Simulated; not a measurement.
## Electronic structure of CH4FOSi (SMILES [OH2+][SiH]=CF) (charge +1) in real space

Input file:

```
crystal:
  periodic: [false, false, false]
  atoms:
    - { symbol: O, position_ang: [-0.34158, 1.23858, -0.34164] }
    - { symbol: Si, position_ang: [0.41, 0.04823, 0.90649] }
    - { symbol: C, position_ang: [1.00365, 1.23446, 2.07712] }
    - { symbol: F, position_ang: [0.44523, 2.48004, 1.95914] }
    - { symbol: H, position_ang: [-0.74122, 0.82184, -1.12976] }
    - { symbol: H, position_ang: [-0.08265, 2.15646, -0.5289] }
    - { symbol: H, position_ang: [0.26478, -1.1406, 0.11192] }
    - { symbol: H, position_ang: [1.43997, 1.08071, 3.05462] }
total_charge: 1
basis:
  gaussian: { orbitals: def2-SVP }
hamiltonian:
  xc: b3lyp
relax:
  f_tol: 0.015
  max_steps: 40
output:
  orbitals: {}
```

Run with:

```sh
dft run input.yaml --threads 1 --pin off --max-ram 2048MiB --backend cpu --events-out ev --progress --plain --runs-dir out
```

The fields are those of the relaxed geometry.

Method: RKS B3LYP/def2-SVP.

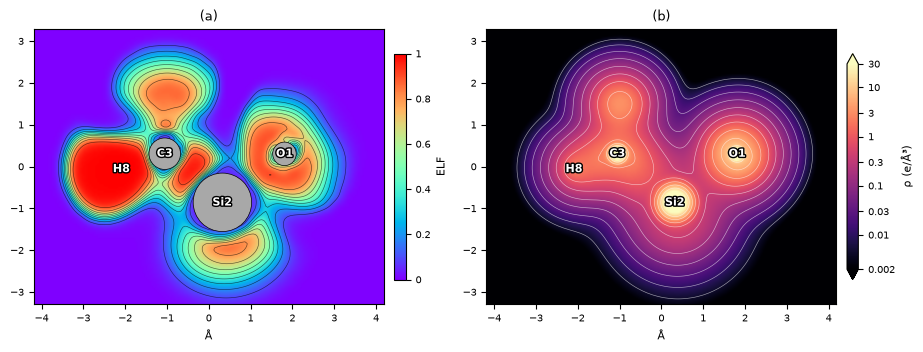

Figure 1. (a) electron localisation function; (b) total electron density on the plane of atoms O1, Si2 and C3. Grey discs cover the atomic cores in the ELF map.

Read the bonding off the picture.

The section cuts through O, Si, C and H sites. C–Si (1.80 Å): ρ is about 1 e/Å³ halfway; the ELF peaks at about 0.95 between the atoms: a shared electron pair. Si–O (1.88 Å): the density is about 0.61 e/Å³ at the midpoint; the ELF peaks at about 0.90 between the atoms, as expected for a shared but strongly polarised pair. C–H (1.11 Å): ρ is about 2.1 e/Å³ halfway; the ELF climbs to about 1 towards the hydrogen, as it does in any bond to H: a covalent bond by its length. The ELF also peaks beside O1 and F4, away from the bonds: lone-pair regions.

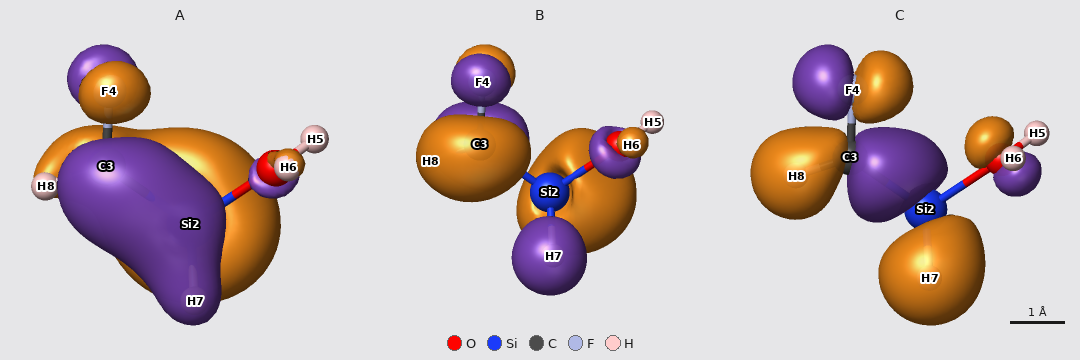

Figure 2. Three frontier orbitals at ±0.1 Å⁻³ᐟ² (orange and purple are the two phases), in no order.

Order the three orbitals by energy and name them.

C is the HOMO−1 (−14.70 eV). Its weight (Hirshfeld) is mainly on F4 (about 30 %), C3 (about 25 %), Si2 (about 20 %), H7 (about 15 %) and H8 (about 10 %). A is the HOMO (−11.93 eV). Its weight (Hirshfeld) is mainly on Si2 (about 55 %), C3 (about 25 %) and F4 (about 10 %). B is the LUMO (−8.18 eV). Its weight (Hirshfeld) is mainly on C3 (about 40 %), Si2 (about 35 %), F4 (about 10 %) and H7 (about 5 %).

What is the HOMO–LUMO gap?

3.75 eV between the orbital energies.

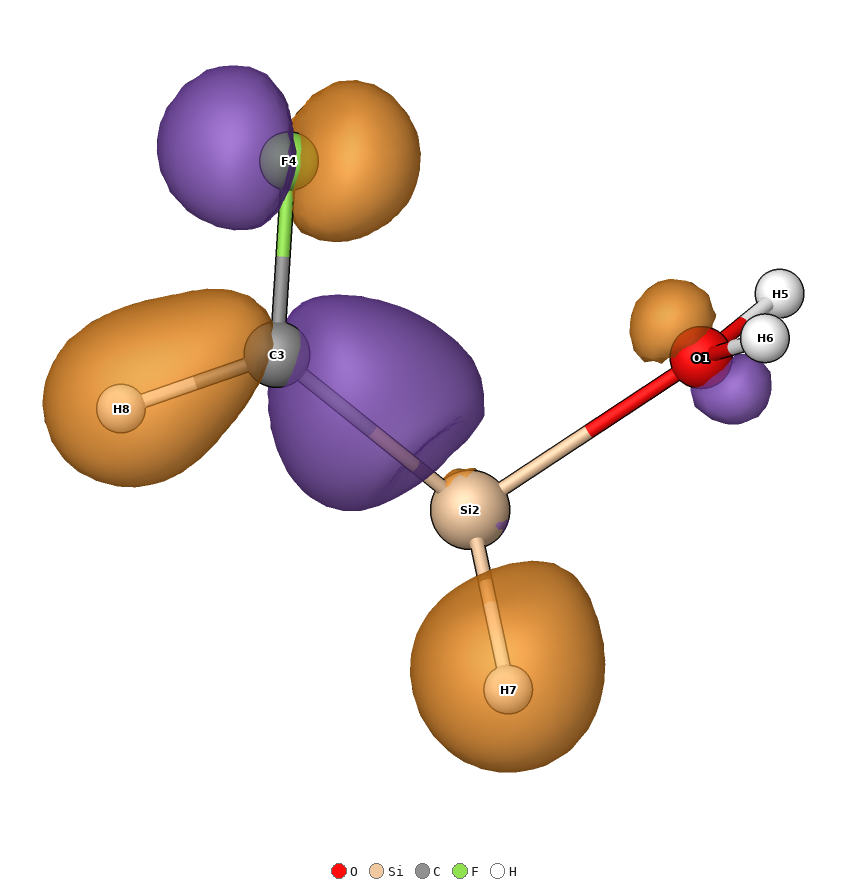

Figure 3. The HOMO−1 at ±0.2 Å⁻³ᐟ² (orange and purple are the two phases), seen across its widest extent.

Where does this orbital lie, and at what energy?

It lies mainly on F4 (about 30 %), C3 (about 25 %), Si2 (about 20 %), H7 (about 15 %) and H8 (about 10 %). Its energy is −14.70 eV.

Run time: the B3LYP/def2-SVP relaxation behind this (8 atoms in its input) needed 96 s (wall time) on one thread of Arm Neoverse V1. The host was shared, so the time is rough. The program was a development build.
